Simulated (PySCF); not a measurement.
# Excited-state calculation of C30H14

C30H14 ((5,2) carbon nanotube piece), computed with TDA B3LYP/6-31G*, vertical, gas phase, core orbitals frozen in the response, virtual orbitals cut by energy (PySCF 2.14.0).

The geometry comes from this level: GFN2-xTB.

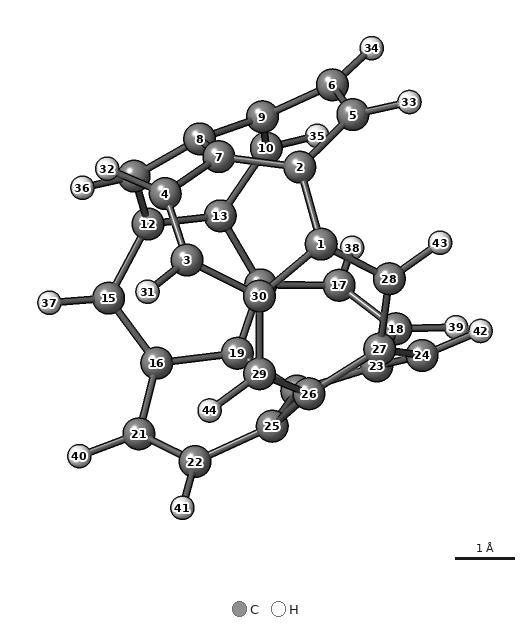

**Figure 1.** The structure (ball-and-stick view, seen at a tilt; atoms are numbered from 1 in the order of the input).

## The input
```
{"job": {"kind": "uv", "basis": "6-31G*", "grid": 1, "kgrid": 0, "vcut": 1.5, "nstates": 6, "ntriplets": 2, "tda": true, "delta": ["ip_vertical"], "pop": true, "xc": "B3LYP"}, "charge": 0, "multiplicity": 1}
C      2.445148     0.681225    -0.166964
C      1.784098     1.902738    -0.506387
C      2.263858     1.314335     2.193154
C      1.445130     2.330892     1.855241
C      1.486069     2.303306    -1.857120
C      0.216632     2.607566    -2.194898
C      0.954634     2.427937     0.504854
C     -0.432337     2.501351     0.165561
C     -0.799143     2.327838    -1.210331
C     -1.873391     1.529167    -1.543233
C     -1.375016     2.123470     1.133383
C     -2.210856     1.049302     0.817240
C     -2.352500     0.642521    -0.548873
C     -2.337229    -0.743361    -0.853924
C     -2.410316     0.082540     1.847866
C     -2.008296    -1.195909     1.545072
C     -2.260923    -1.277663    -2.190809
C     -1.263236    -2.122493    -2.521305
C     -1.785551    -1.542702     0.172726
C     -0.628992    -2.274283    -0.171679
C     -1.375911    -2.049140     2.523310
C     -0.184928    -2.588971     2.192543
C     -0.221237    -2.327724    -1.543981
C      1.106002    -2.143539    -1.846896
C      0.330064    -2.429646     0.854819
C      1.588784    -1.849625     0.549247
C      1.894799    -1.548617    -0.817206
C      2.507107    -0.333261    -1.134034
C      2.184687    -1.036223     1.543173
C      2.445642     0.276286     1.209105
H      2.606213     1.166562     3.205663
H      1.110933     3.050262     2.587735
H      2.278879     2.309046    -2.590289
H     -0.064302     2.852705    -3.207565
H     -2.072464     1.323919    -2.584811
H     -1.195192     2.341421     2.176539
H     -2.486161     0.401831     2.877288
H     -2.976342    -0.943711    -2.927213
H     -1.135600    -2.485064    -3.529373
H     -1.757853    -2.088474     3.532240
H      0.423859    -3.092040     2.929582
H      1.426921    -2.076009    -2.875981
H      2.626801    -0.078006    -2.177205
H      2.084921    -1.303671     2.584944
```

The first line tells a small driver script what to run in PySCF; the rest is the geometry in Å.

Hardware: 2 CPU threads, shared host.

Command:
```bash
OMP_NUM_THREADS=2 python <driver script> task.json out
```

## Log
```
start: PBE on a coarse grid of 37935 points
cycle   1  E = -1150.0880441551  dE =  5.979e+00  |g| = 8.630e-01  |ddm| = 7.945e+00
cycle   2  E = -1149.9682917232  dE =  1.198e-01  |g| = 1.119e+00  |ddm| = 2.687e+00
cycle   3  E = -1150.2964661864  dE = -3.282e-01  |g| = 1.968e-01  |ddm| = 1.861e+00
cycle   4  E = -1150.3026416174  dE = -6.175e-03  |g| = 1.122e-01  |ddm| = 3.752e-01
cycle   5  E = -1150.3057249641  dE = -3.083e-03  |g| = 3.648e-02  |ddm| = 1.547e-01
cycle   6  E = -1150.3060090447  dE = -2.841e-04  |g| = 1.946e-02  |ddm| = 6.349e-02
cycle   7  E = -1150.3061068083  dE = -9.776e-05  |g| = 6.828e-03  |ddm| = 2.961e-02
final grid: 166793 points
cycle   8  E = -1151.3708701842  dE = -9.303e-03  |g| = 2.750e-02  |ddm| = 4.239e-01
cycle   9  E = -1151.3704725038  dE =  3.977e-04  |g| = 4.616e-02  |ddm| = 1.209e-01
cycle  10  E = -1151.3710710930  dE = -5.986e-04  |g| = 1.452e-02  |ddm| = 7.725e-02
cycle  11  E = -1151.3711365730  dE = -6.548e-05  |g| = 4.065e-03  |ddm| = 2.491e-02
cycle  12  E = -1151.3711398559  dE = -3.283e-06  |g| = 1.711e-03  |ddm| = 7.016e-03
cycle  13  E = -1151.3711420506  dE = -2.195e-06  |g| = 5.184e-04  |ddm| = 2.375e-03
cycle  14  E = -1151.3711427487  dE = -6.981e-07  |g| = 1.485e-04  |ddm| = 7.755e-04
cycle  15  E = -1151.3711414842  dE =  1.265e-06  |g| = 7.256e-05  |ddm| = 2.713e-04
converged SCF energy = -1151.3711414842
Vertical ionisation energy (delta-SCF) = 6.0651 eV   <S^2> = 0.768

Static polarisability (au): isotropic 284.139, principal 269.417 281.059 301.942

Singlet excitations
state   eV       nm        f      main configurations
  1   2.5387    488.4   0.00014   H-1->L 0.68, H->L+1 0.31
  2   2.7101    457.5   0.03845   H->L 0.90
  3   2.8919    428.7   0.00876   H->L+1 0.64, H-1->L 0.28
  4   3.1299    396.1   0.00214   H->L+2 0.96
  5   3.2659    379.6   0.04713   H-1->L+2 0.44, H-1->L+1 0.38
  6   3.3066    375.0   0.01046   H-2->L 0.41, H-1->L+2 0.39

Triplet excitations (Tamm-Dancoff, eV): 1.7869 2.1631
```

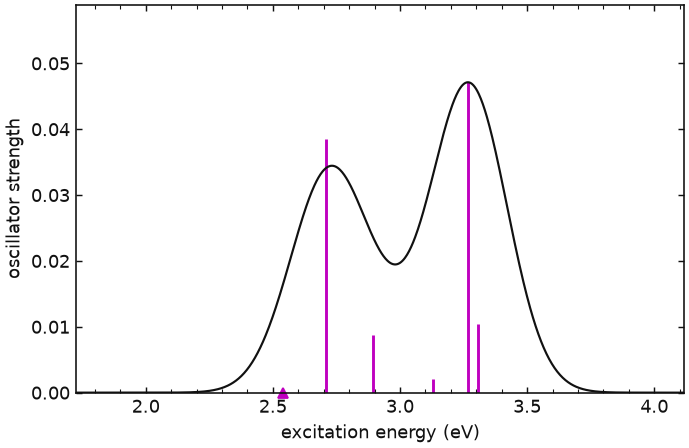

**Figure 2.** Computed excitations as sticks (degenerate states added up, dark ones marked on the axis), with a Gaussian envelope of 0.35 eV full width at half maximum, scaled to the tallest. Of the 6 states the lowest lies at 2.54 eV (f = 0.000); the strongest line is at 3.27 eV, or 380 nm (f = 0.047).

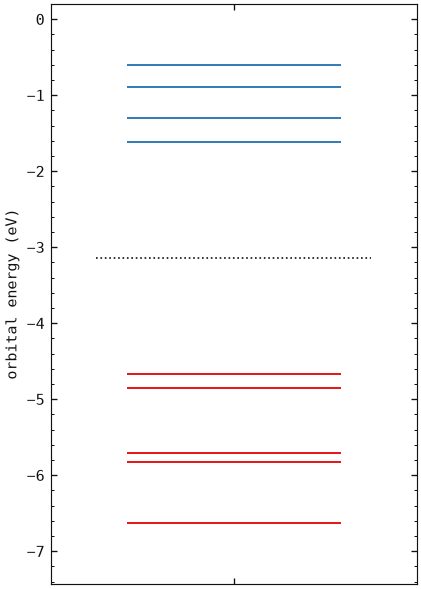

**Figure 3.** Orbital energies near the frontier; the dotted line parts filled from empty levels, and levels within 0.02 eV of each other stand side by side. Highest filled −4.67 eV, lowest empty −1.61 eV, 3.06 eV apart.

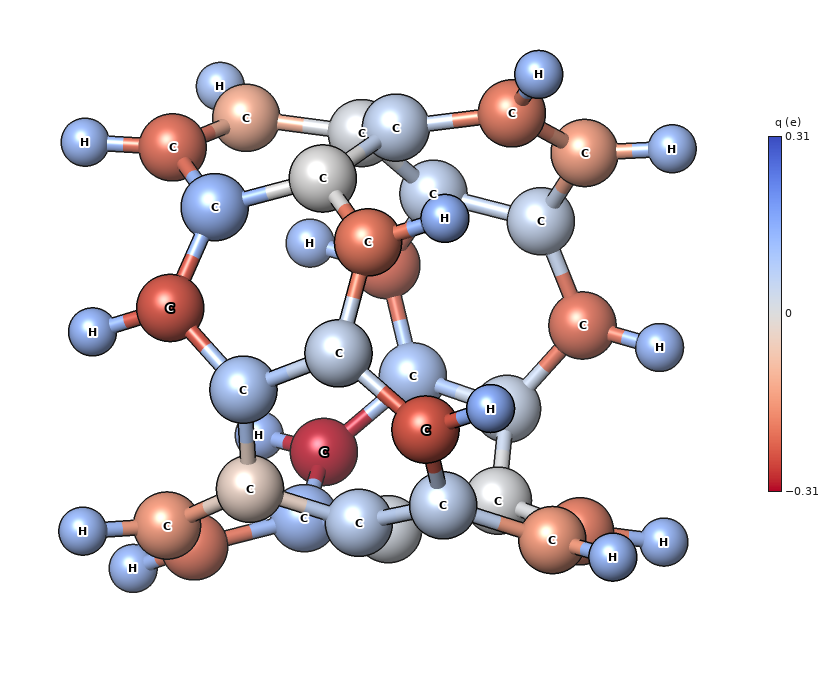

**Figure 4.** ESP-fitted charges, as the colour of each atom (ball-and-stick view, seen at a tilt). By element: C −0.30 to +0.14 and H +0.11 to +0.16 e.

## Summary

```tsv
quantity	value
outcome	converged
total energy	−1151.371141 hartree
HOMO	−4.67 eV
LUMO	−1.61 eV
dipole moment	0.20 D
mean polarisability	284.14 a.u.
vertical ionisation energy	6.07 eV
lowest singlet excitation	2.54 eV
wall time	2.7 min (CPU time 5.3 min)
peak memory	1.6 GiB
```

Hardware: 2 threads of Arm Neoverse V2. The machine was shared with other jobs.
